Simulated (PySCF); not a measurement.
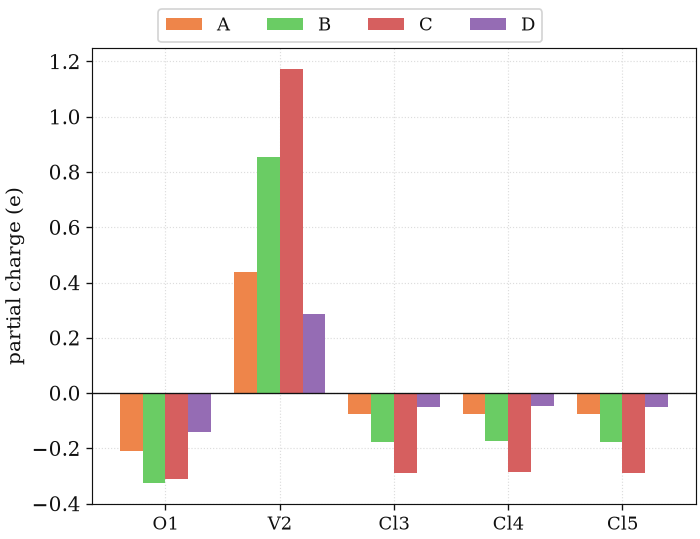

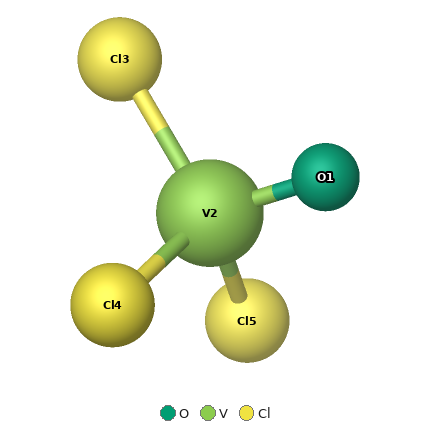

Atomic charges of VOCl₃, SMILES [O]=[V]([Cl])([Cl])[Cl], singlet by 4 schemes, PBE0/pcSseg-1 (IEF-PCM chloroform) in PySCF, at a PBE0-D3(BJ)/def2-SVP geometry (no frequency check).

The schemes are ESP fit, Hirshfeld, IAO and Mulliken. Which series is which?

A: Hirshfeld (V2 0.44 e); B: Mulliken (V2 0.85 e); C: IAO (V2 1.17 e); D: ESP fit (V2 0.29 e).

The PBE0/pcSseg-1 NMR shielding run behind this (5 atoms in its input) took 29 s of wall time on one thread of AMD EPYC, with a peak memory of 0.77 GiB. The host was shared with other jobs, which can slow a run.
